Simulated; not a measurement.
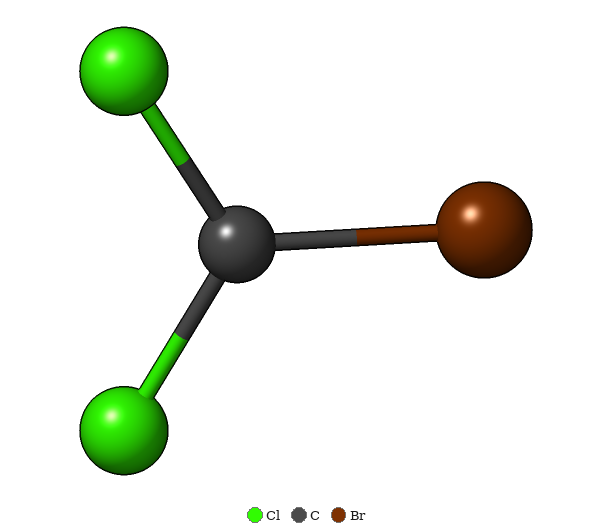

The species has charge +1 and is a spin singlet. The computed structure is the end point of a PBE0-D4/def2-TZVP optimisation. No frequency run is at hand to confirm it as a minimum. Level of theory: RKS PBE0-D4/def2-TZVPP.

What does the calculation give?

The species is CBrCl₂⁺ (`Cl[C+](Cl)Br`).
- HOMO energy (Kohn–Sham orbital): −14.76 eV
- LUMO energy (Kohn–Sham orbital): −9.82 eV
- HOMO–LUMO gap: 4.94 eV

Timing: the PBE0-D4/def2-TZVPP run behind this (4 atoms in its input) took 3.1 s of wall time on 2 threads of Arm Neoverse V2. The host was shared, so the time is rough. The program was a development build.
